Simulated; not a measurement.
# Layer-resolved density of states of ScI₃ monolayer

The density of states of ScI₃ monolayer, projected onto the atoms of each layer (PBE-D3(BJ), 6 × 6 k-points in the plane). Symbols along the top name the layers, the dashed line is the valence edge. The brightest or darkest 1 % of values share one colour.

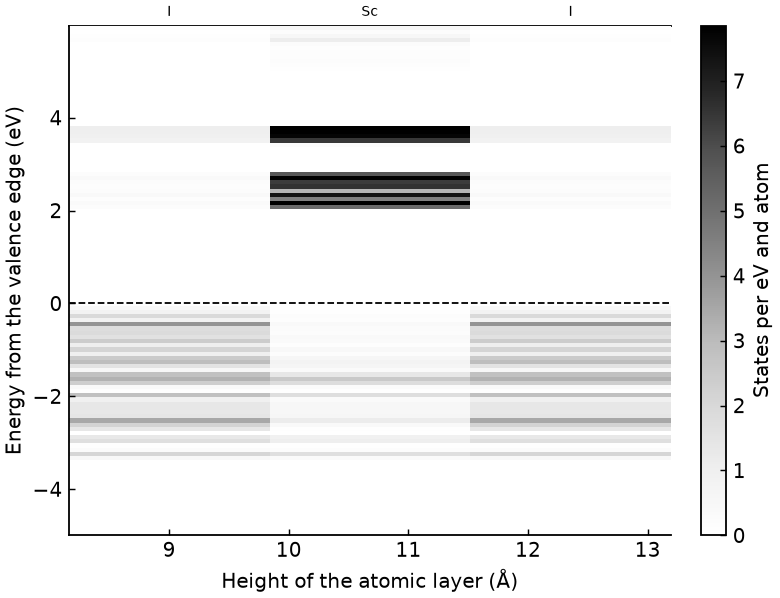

On this mesh of k-points the gap is 2.04 eV, and no layer has states in it. In the top 1 eV of the valence band the I layers at 9.0 and 12.4 Å have the most states per atom (1.59 per eV), in the lowest 1 eV of the conduction band the Sc layer at 10.7 Å (5.32). Spin–orbit coupling is left out. The sheet is a model: the run doesn't tell whether it can be made.

Unless a measurement is named, the values are calculated.

Run time: 29 s on 8 threads of Arm Neoverse V2, shared host (SCF, bands and DOS, PBE-D3(BJ), ScI3, 8 atoms, k-mesh 6×6×1, cutoff 420 eV).
